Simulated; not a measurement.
Geometry relaxation, with input and output: CH$_{13}$FO$_{3}$Si$_{4}$ (part 2 of 2)

CH$_{13}$FO$_{3}$Si$_{4}$; RKS PBE0-D4/def2-SVP. The input holds or restrains some coordinates.

Geometry of the input (Å):
```
Si -0.0135  0.1143  0.3583
O  1.2257  -0.7565  -0.6437
Si 2.7682  -1.3242  -0.5706
O  -0.2087  1.6590  -0.0387
Si -0.9990  2.6327  -1.0910
O  -1.2426  -0.8227  0.7984
Si -2.7387  -1.3209  0.3667
C  1.0359  0.2124  1.9395
H  0.5771  -0.7541  -1.4532
F  -0.7059  -0.2671  -1.6485
H  2.8137  -2.3358  0.4788
H  2.9706  -1.8806  -1.9049
H  3.6469  -0.1945  -0.2895
H  -0.3503  2.5238  -2.3957
H  -2.4118  2.2727  -1.1409
H  -0.7673  3.9351  -0.4651
H  -3.5733  -0.1552  0.0854
H  -3.1424  -2.0247  1.5851
H  -2.6331  -2.2185  -0.7804
H  1.9512  0.7728  1.7766
H  1.3081  -0.7753  2.2982
H  0.4891  0.7075  2.7350
```

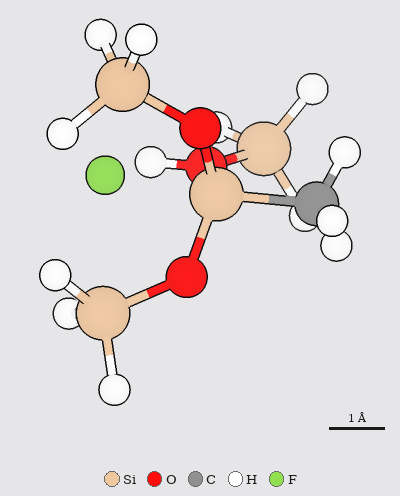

Fig. 1: The geometry at step 5 of the log (ball-and-stick view, seen at a tilt).

Trajectory as extended XYZ, continued:
```
22
Properties=species:S:1:pos:R:3:forces:R:3 step=2 energy=-41582.33973
Si    0.0027    0.1248    0.4130    0.4343  -0.1753   0.0455
O     1.2084   -0.7427   -0.6317   -0.3127   0.2013   0.2952
Si    2.7748   -1.3334   -0.5889    0.8790  -0.3203   0.0692
O    -0.1955    1.6774   -0.0001    0.2096   0.4161   0.3680
Si   -0.9763    2.6402   -1.0976   -0.1282   0.1586  -0.2297
O    -1.2362   -0.8245    0.8432   -0.0018  -0.1829   0.4979
Si   -2.7322   -1.3486    0.3725   -0.2787  -0.1371  -0.0890
C     1.0757    0.2006    1.9568   -0.2060  -0.0611  -0.4181
H     0.5424   -0.7220   -1.4267   -1.1832   0.2623  -0.7543
F    -0.7401   -0.2197   -1.5825    0.6673  -0.1458   0.4058
H     2.8654   -2.3677    0.4649   -0.0072  -0.0890   0.0875
H     3.0171   -1.9072   -1.9316    0.0131  -0.0416  -0.1009
H     3.7024   -0.2161   -0.3054    0.0680   0.1048   0.0187
H    -0.3390    2.5817   -2.4357    0.0702  -0.0060  -0.1054
H    -2.4187    2.3097   -1.1885   -0.1291  -0.0565  -0.0209
H    -0.8354    4.0257   -0.5609   -0.0254   0.0372  -0.0410
H    -3.6186   -0.2004    0.0574   -0.0570   0.1067  -0.0619
H    -3.2830   -2.0719    1.5564   -0.0553  -0.0150  -0.0256
H    -2.6694   -2.2813   -0.7777    0.0261  -0.1015  -0.0845
H     1.9975    0.7729    1.7889    0.0837   0.0866  -0.0189
H     1.3422   -0.8005    2.3204    0.0012  -0.1103   0.0497
H     0.5156    0.7034    2.7536   -0.0680   0.0688   0.1128
22
Properties=species:S:1:pos:R:3:forces:R:3 step=3 energy=-41582.41576
Si    0.0128    0.1371    0.4599   -0.1800  -0.0342  -0.3087
O     1.1798   -0.7266   -0.6310    0.4616  -0.0721   0.3813
Si    2.7696   -1.3395   -0.6153    0.3048  -0.0944   0.0666
O    -0.1886    1.7026    0.0448    0.1518   0.3153   0.3024
Si   -0.9643    2.6323   -1.1025   -0.1564  -0.0480  -0.1774
O    -1.2364   -0.8206    0.8912   -0.0134  -0.1206   0.3964
Si   -2.7219   -1.3597    0.3637   -0.1313   0.0321  -0.1756
C     1.0919    0.2013    1.9793   -0.0090  -0.0207  -0.0565
H     0.4967   -0.6893   -1.4107   -1.1384   0.2653  -0.6684
F    -0.7854   -0.1736   -1.5196    0.6053  -0.1853   0.2280
H     2.8627   -2.3846    0.4399   -0.0323   0.0401  -0.0332
H     2.9987   -1.9128   -1.9689   -0.0494   0.0319   0.0343
H     3.7082   -0.2190   -0.3350   -0.0527  -0.0231  -0.0119
H    -0.2959    2.5625   -2.4352    0.0239  -0.0273   0.0590
H    -2.4083    2.2724   -1.2212    0.0672   0.0064   0.0073
H    -0.8661    4.0460   -0.6134    0.0012  -0.1022  -0.0142
H    -3.6006   -0.2085   -0.0068    0.0589  -0.0551  -0.0033
H    -3.3388   -2.0799    1.5242    0.0527   0.0657  -0.0637
H    -2.6202   -2.3185   -0.7748    0.0558   0.0206   0.0490
H     2.0158    0.7772    1.8045   -0.0387  -0.0247   0.0159
H     1.3538   -0.8063    2.3422   -0.0090   0.0478  -0.0073
H     0.5364    0.7078    2.7845    0.0273  -0.0175  -0.0200
22
Properties=species:S:1:pos:R:3:forces:R:3 step=4 energy=-41582.48357
Si    0.0123    0.1557    0.5024   -0.0998   0.0797  -0.0787
O     1.1280   -0.7108   -0.6389    0.4812  -0.1124   0.4004
Si    2.7240   -1.3267   -0.6243    0.1616  -0.0590   0.0086
O    -0.1778    1.7356    0.1174    0.0545   0.0834   0.1757
Si   -0.9648    2.5722   -1.1017   -0.1154   0.0520  -0.1122
O    -1.2317   -0.8005    0.9680    0.0323  -0.0008   0.1450
Si   -2.6809   -1.3295    0.3254   -0.1560  -0.0514  -0.0589
C     1.1329    0.1900    1.9881    0.0159  -0.0043   0.0314
H     0.4146   -0.6667   -1.3906   -0.9241   0.2761  -0.6106
F    -0.8511   -0.1053   -1.4569    0.4721  -0.2543   0.1749
H     2.8143   -2.3701    0.4319   -0.0299   0.0375  -0.0311
H     2.9463   -1.9001   -1.9782   -0.0411   0.0234   0.0255
H     3.6599   -0.2038   -0.3486   -0.0535  -0.0210  -0.0089
H    -0.2388    2.4984   -2.4019    0.0270  -0.0541   0.0250
H    -2.3910    2.1691   -1.2555    0.0428  -0.0001   0.0196
H    -0.9313    4.0011   -0.6562   -0.0015  -0.0405  -0.0075
H    -3.5427   -0.1922   -0.1071    0.0610  -0.0068  -0.0290
H    -3.3693   -2.0352    1.4514    0.0205   0.0376  -0.0299
H    -2.5011   -2.3153   -0.7773    0.0594   0.0206   0.0019
H     2.0582    0.7593    1.8006   -0.0332  -0.0317   0.0084
H     1.3888   -0.8220    2.3424   -0.0001   0.0441  -0.0191
H     0.6011    0.6971    2.8094    0.0263  -0.0181  -0.0302
22
Properties=species:S:1:pos:R:3:forces:R:3 step=5 energy=-41582.50245
Si    0.0138    0.1781    0.5533   -0.1716  -0.0015   0.1818
O     1.0697   -0.6956   -0.6382    0.6185  -0.0556   0.3746
Si    2.6705   -1.3200   -0.6394   -0.0800   0.0386  -0.0271
O    -0.1743    1.7698    0.1958   -0.1129  -0.0388  -0.1452
Si   -0.9710    2.5208   -1.0909    0.0047   0.0158   0.0482
O    -1.2280   -0.7762    1.0452   -0.1053  -0.0004   0.0057
Si   -2.6334   -1.3132    0.2850    0.0719   0.1583  -0.1160
C     1.1776    0.1850    2.0059    0.0084   0.0120  -0.0008
H     0.3462   -0.6120   -1.3769   -0.8262   0.1323  -0.4399
F    -0.9317   -0.0750   -1.3687    0.4831  -0.1070  -0.0280
H     2.7517   -2.3622    0.4148    0.0017   0.0004  -0.0151
H     2.8679   -1.8842   -1.9991   -0.0013   0.0057   0.0114
H     3.5950   -0.1914   -0.3630    0.0165  -0.0181  -0.0139
H    -0.2046    2.3685   -2.3647   -0.0179   0.0345   0.0657
H    -2.3857    2.0904   -1.2455    0.0019   0.0276   0.0233
H    -0.9814    3.9734   -0.7165    0.0606  -0.0831  -0.0423
H    -3.4304   -0.1763   -0.2685    0.0029  -0.1091   0.1079
H    -3.4203   -1.9826    1.3736    0.0694   0.0369  -0.1148
H    -2.3375   -2.3058   -0.7923   -0.0293  -0.0339   0.1412
H     2.1031    0.7458    1.8006   -0.0088  -0.0084   0.0033
H     1.4320   -0.8303    2.3479   -0.0045   0.0091  -0.0073
H     0.6705    0.6932    2.8414    0.0182  -0.0153  -0.0129
22
Properties=species:S:1:pos:R:3:forces:R:3 step=6 energy=-41582.50659
Si    0.0127    0.1769    0.5651   -0.2728   0.2375   0.2469
O     1.0993   -0.6717   -0.6169    0.5139  -0.1273   0.3213
Si    2.6872   -1.3188   -0.6444    0.0294  -0.0069  -0.0022
O    -0.2282    1.7592    0.2116    0.1377   0.0731  -0.0903
Si   -1.0000    2.5120   -1.0811    0.0052  -0.0143   0.0258
O    -1.2669   -0.7184    1.0610    0.0536  -0.1980  -0.0051
Si   -2.6320   -1.2860    0.2590    0.0012   0.0195   0.0095
C     1.1802    0.1831    2.0185   -0.0663  -0.0082  -0.1240
H     0.3812   -0.6254   -1.3641   -0.8367   0.2095  -0.3949
F    -0.9006   -0.0977   -1.3695    0.3578  -0.1641  -0.0164
H     2.7741   -2.3709    0.3986   -0.0035  -0.0045   0.0039
H     2.8490   -1.8770   -2.0102    0.0007  -0.0027  -0.0078
H     3.6390   -0.2110   -0.3819    0.0103   0.0053   0.0011
H    -0.2673    2.3026   -2.3613    0.0107   0.0270  -0.0064
H    -2.4347    2.1349   -1.1894    0.0048   0.0026  -0.0116
H    -0.9304    3.9684   -0.7524    0.0060   0.0073   0.0019
H    -3.4536   -0.1796   -0.3018    0.0016  -0.0101  -0.0150
H    -3.4304   -1.9639    1.3251   -0.0045   0.0000   0.0029
H    -2.2981   -2.3062   -0.7734    0.0069  -0.0256   0.0166
H     2.1053    0.7391    1.8007    0.0185  -0.0195   0.0176
H     1.4284   -0.8381    2.3454    0.0342   0.0040   0.0251
H     0.6857    0.6889    2.8612   -0.0088  -0.0046   0.0010
22
Properties=species:S:1:pos:R:3:forces:R:3 step=7 energy=-41582.50932
Si   -0.0123    0.1929    0.5736    0.1594  -0.1042   0.1401
O     1.0802   -0.6631   -0.5975    0.4501  -0.1396   0.1160
Si    2.6702   -1.3098   -0.6387   -0.0820   0.0251   0.0095
O    -0.2036    1.7749    0.1935   -0.0232  -0.0151   0.0648
Si   -0.9794    2.5350   -1.0913   -0.0004   0.0526  -0.0439
O    -1.2600   -0.7513    1.0629   -0.0031   0.0795   0.0226
Si   -2.6271   -1.3172    0.2623   -0.0103  -0.0424  -0.0214
C     1.1816    0.1753    2.0034   -0.0873   0.0952   0.1253
H     0.3532   -0.6128   -1.3357   -0.7393   0.1392  -0.4847
F    -0.9295   -0.0878   -1.3583    0.4076  -0.1446   0.0460
H     2.7615   -2.3658    0.4003    0.0061  -0.0004  -0.0007
H     2.8235   -1.8653   -2.0069    0.0010   0.0011  -0.0052
H     3.6264   -0.2041   -0.3797    0.0007  -0.0006  -0.0012
H    -0.2488    2.3298   -2.3739    0.0024  -0.0018   0.0022
H    -2.4174    2.1711   -1.2039    0.0142  -0.0063   0.0118
H    -0.8960    3.9901   -0.7573   -0.0030  -0.0058   0.0036
H    -3.4492   -0.2249   -0.3253    0.0143  -0.0031   0.0118
H    -3.4316   -1.9808    1.3334   -0.0009   0.0083   0.0004
H    -2.2798   -2.3559   -0.7478   -0.0049  -0.0084   0.0035
H     2.1105    0.7313    1.7980   -0.0625   0.0308  -0.0405
H     1.4457   -0.8392    2.3446   -0.0938   0.0166  -0.0703
H     0.6818    0.6781    2.8440    0.0550   0.0240   0.1102
22
Properties=species:S:1:pos:R:3:forces:R:3 step=8 energy=-41582.52005
Si   -0.0045    0.1880    0.5733   -0.1095   0.0992   0.1556
O     1.0704   -0.6683   -0.6138    0.5246  -0.1249   0.2894
Si    2.6581   -1.3153   -0.6574    0.0089   0.0003   0.0080
O    -0.2002    1.7725    0.1992    0.0082  -0.0039   0.0030
Si   -0.9615    2.5430   -1.0879   -0.0036   0.0021  -0.0032
O    -1.2580   -0.7465    1.0671    0.0076   0.0006   0.0043
Si   -2.6157   -1.3334    0.2659   -0.0029  -0.0030  -0.0060
C     1.1647    0.1940    2.0208   -0.0086   0.0036  -0.0071
H     0.3422   -0.6168   -1.3507   -0.8104   0.1931  -0.4244
F    -0.9372   -0.0835   -1.3524    0.3916  -0.1702  -0.0220
H     2.7524   -2.3727    0.3804   -0.0037   0.0018  -0.0029
H     2.8121   -1.8674   -2.0268   -0.0033  -0.0007  -0.0052
H     3.6147   -0.2103   -0.3957   -0.0042  -0.0007  -0.0017
H    -0.2224    2.3355   -2.3656   -0.0010   0.0023  -0.0006
H    -2.4000    2.1848   -1.2098    0.0068   0.0025   0.0003
H    -0.8737    3.9960   -0.7483    0.0022   0.0046  -0.0007
H    -3.4435   -0.2532   -0.3349    0.0037  -0.0079   0.0031
H    -3.4198   -1.9909    1.3406   -0.0022  -0.0021   0.0017
H    -2.2554   -2.3817   -0.7303   -0.0012  -0.0013   0.0002
H     2.0899    0.7522    1.8085   -0.0057  -0.0002  -0.0006
H     1.4208   -0.8235    2.3547   -0.0044   0.0025  -0.0041
H     0.6666    0.6977    2.8630    0.0072   0.0024   0.0128
```

Cost: the PBE0-D4/def2-SVP run behind this (22 atoms in its input) needed 27 s of wall time on one NVIDIA H100 GPU, with 5 threads of AMD EPYC 7R13. Command: `dft run in.yaml --threads 5 --pin off --events-out ev --progress --plain --max-ram 66560MiB --backend cuda --devices 0, --max-vram 37GiB`. The host and GPU were shared, and the program was a development build.
